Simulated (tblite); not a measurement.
# IPEA1-xTB run of C4H6ClF (SMILES C/C(Cl)=C/CF)

Aim: the energy change on altering one bond length of C4H6ClF at IPEA1-xTB, from 2 runs. 

The calculation is run with tblite 0.8.0.

22 further runs of the same task are left out: 22 set aside as unsound or not needed.

## Step 1: The system as given

The species is C4H6ClF (12 atoms), meant as a singlet with charge 0. SMILES: `C/C(Cl)=C/CF`. The coordinates come from a PBE0-D4/def2-TZVP relaxation. This is one conformer, not always the lowest.

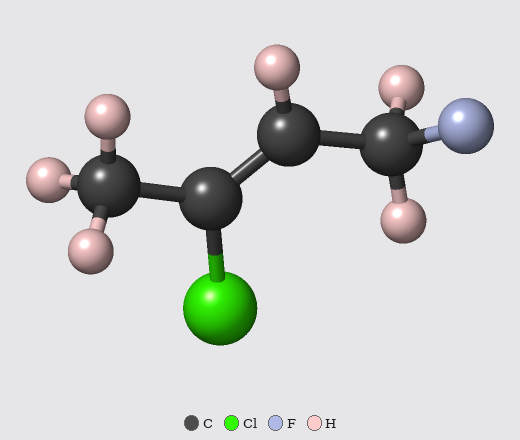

The structure, seen from a chosen angle (carbon dark grey, chlorine green, fluorine light blue, hydrogen pink).

## Step 2: Energy and forces at IPEA1-xTB

job.py reads:

```python
import json
import numpy as np
from ase import Atom, Atoms
from tblite.ase import TBLite
from ase.units import Debye

mol = Atoms([
    Atom("C", (-1.897500, 0.106600, -0.473300)),
    Atom("C", (-0.608200, -0.091300, 0.238600)),
    Atom("Cl", (-0.801700, -0.594400, 1.892200)),
    Atom("C", (0.597400, 0.073400, -0.290800)),
    Atom("C", (1.904800, -0.124700, 0.380200)),
    Atom("F", (2.733200, 0.954800, 0.109300)),
    Atom("H", (-2.472900, -0.822200, -0.499100)),
    Atom("H", (-2.507400, 0.852700, 0.042200)),
    Atom("H", (-1.717900, 0.440000, -1.496000)),
    Atom("H", (0.641400, 0.380400, -1.332100)),
    Atom("H", (2.410200, -1.019800, 0.000200)),
    Atom("H", (1.795400, -0.210600, 1.462600)),
])
start = mol.get_positions()

mol.calc = TBLite(
    method="IPEA1-xTB",
    charge=0,
    accuracy=0.1,
    spin_polarization=1.0,
    verbosity=0,
)
print(f"Potential energy: {mol.get_potential_energy():.6f} eV")
print(f"Dipole: {np.linalg.norm(mol.get_dipole_moment()) / Debye:.4f} D")
print("Charges:", np.round(mol.get_charges(), 4))
print("Forces (eV/angstrom):")
for a, F in zip(mol, mol.get_forces()):
    print(f"{a.symbol:<2} {F[0]:11.6f} {F[1]:11.6f} {F[2]:11.6f}")
json.dump(dict(energy=mol.get_potential_energy(), forces=mol.get_forces().tolist(), dipole=mol.get_dipole_moment().tolist(), charges=mol.get_charges().tolist(),
               symbols=mol.get_chemical_symbols(), start=start.tolist(), final=mol.positions.tolist()), open("results.json", "w"))
```

Run with:

```sh
python job.py
```

Log:

```text
Potential energy: -620.132811 eV
Dipole: 3.1181 D
Charges: [-0.0527  0.0563 -0.1472 -0.024   0.0867 -0.219   0.0477  0.0446  0.0385
  0.0568  0.0588  0.0536]
Forces (eV/angstrom):
C    -0.084880   -0.051528    0.158066
C     0.196857   -0.192000    0.593405
Cl    0.161177    0.289485   -0.911787
C    -0.687752    0.075187   -0.171238
C     0.173743   -0.102259    0.118496
F    -0.169599   -0.264594    0.124891
H     0.042668   -0.020426   -0.011500
H     0.041758    0.023915   -0.007580
H    -0.039946    0.007933   -0.017594
H     0.151548   -0.007854    0.124598
H     0.055750    0.125869    0.027897
H     0.158675    0.116273   -0.027654
```

Wall time 0.38 s (1 thread of Intel Xeon at 2.70GHz, shared host).

## Step 3: The distorted shape at the same level

script.py reads:

```python
import json
import numpy as np
from tblite.interface import Calculator

symbols = ["C", "C", "Cl", "C", "C", "F", "H", "H", "H", "H", "H", "H"]
numbers = np.array([6, 6, 17, 6, 6, 9, 1, 1, 1, 1, 1, 1])
positions = np.array([  # bohr
    [-3.636649, 0.106966, -0.604597],
    [-1.200226, -0.267011, 0.740699],
    [-1.565888, -1.217732, 3.865550],
    [1.078028, 0.044227, -0.259722],
    [3.548656, -0.330128, 1.008284],
    [5.114105, 1.709832, 0.496357],
    [-4.723998, -1.648212, -0.653352],
    [-4.789193, 1.516891, 0.369557],
    [-3.246361, 0.831479, -2.827030],
    [1.161176, 0.624373, -2.227494],
    [4.503724, -2.021621, 0.290188],
    [3.341920, -0.492455, 3.053724],
])

calc = Calculator("IPEA1-xTB", numbers, positions, charge=0, uhf=0)
calc.set("verbosity", 0)
calc.set("accuracy", 0.1)
calc.add("spin-polarization", 1.0)
wfn = calc.singlepoint()

print(f"E(total): {wfn.get('energy') * 27.211386:.8f} eV")
eps = np.atleast_2d(wfn.get("orbital-energies")) * 27.211386
occ = np.atleast_2d(wfn.get("orbital-occupations"))
filled = occ.sum(axis=0) if eps.shape[0] == 1 else occ[0]
homo = np.nonzero(filled > 0.5)[0].max()
print("  MO   occupation   energy/eV")
for i in range(max(0, homo - 4), min(eps.shape[1], homo + 5)):
    print(f"{i + 1:4d} {filled[i]:10.4f} {eps[0, i]:12.4f}")
mu = wfn.get("dipole") * 2.541746
print(f"Dipole moment: {np.linalg.norm(mu):.4f} D, components " + " ".join(f"{c:.4f}" for c in mu))
q = wfn.get("charges")
g = wfn.get("gradient")
print("atom     charge      dE/dx        dE/dy        dE/dz   (Eh/bohr)")
for i, s in enumerate(symbols):
    print(f"{s:<2}{i + 1:<3} {q[i]:9.4f} {g[i, 0]:12.7f} {g[i, 1]:12.7f} {g[i, 2]:12.7f}")
print(f"gradient norm {np.linalg.norm(g):.6f} Eh/bohr")
out = {k: np.asarray(wfn.get(k)).tolist() for k in ("energy", "gradient", "charges", "dipole", "orbital-energies", "orbital-occupations")}
out.update(symbols=symbols, positions=(positions * 0.529177210903).tolist())
json.dump(out, open("results.json", "w"))
```

Run with:

```sh
python script.py
```

Log:

```text
E(total): -619.69472494 eV
  MO   occupation   energy/eV
  14     1.0000     -13.8266
  15     1.0000     -13.5635
  16     1.0000     -13.5168
  17     1.0000     -12.7865
  18     1.0000     -11.7212
  19     0.0000      -6.1207
  20     0.0000      -6.0238
  21     0.0000      -5.7080
  22     0.0000      -5.0461
Dipole moment: 3.0303 D, components -1.6739 -1.3994 -2.1030
atom     charge      dE/dx        dE/dy        dE/dz   (Eh/bohr)
C 1     -0.0446   -0.0118373   -0.0224289    0.0687180
C 2      0.0559   -0.0036405    0.0020581   -0.0062322
Cl3     -0.1445   -0.0021355   -0.0058740    0.0185100
C 4     -0.0240    0.0129020   -0.0014007    0.0031702
C 5      0.0867   -0.0033130    0.0020156   -0.0023479
F 6     -0.2188    0.0033130    0.0051531   -0.0024457
H 7      0.0480   -0.0020633   -0.0016448    0.0044045
H 8      0.0449   -0.0020422   -0.0013110    0.0046439
H 9      0.0293    0.0159525    0.0279868   -0.0859007
H 10     0.0547   -0.0029520    0.0001610   -0.0025148
H 11     0.0588   -0.0010687   -0.0024609   -0.0005535
H 12     0.0536   -0.0031149   -0.0022541    0.0005482
gradient norm 0.120640 Eh/bohr
```

It took 0.23 s on 1 thread of Intel Xeon at 2.70GHz, shared host.

## Step 4: Outcome

Level: IPEA1-xTB.

```
                                                         quantity         value
                                        first shape: total energy  -22.78946 Eh
                                       first shape: dipole moment        3.12 D
                            first shape: largest force on an atom    0.970 eV/Å
                                    distorted shape: total energy  -22.77336 Eh
                                   distorted shape: dipole moment        3.03 D
                                     distorted shape: HOMO energy     -11.72 eV
                                     distorted shape: LUMO energy      -6.12 eV
                                   distorted shape: HOMO–LUMO gap       5.60 eV
                        distorted shape: largest force on an atom    4.718 eV/Å
energy change with the C1–H9 bond stretched from 1.091 to 1.254 Å      0.438 eV
```

What this shows: With the C1–H9 bond stretched from 1.091 to 1.254 Å the energy rises by 0.44 eV (10.1 kcal/mol). The first shape isn't relaxed at this level, so the change isn't measured from a minimum. The largest force (first shape) is 0.97 eV/Å: the shape isn't a stationary point for this species at this level. Mulliken charges (first shape) run from -0.22 on F6 to +0.09 on C5.
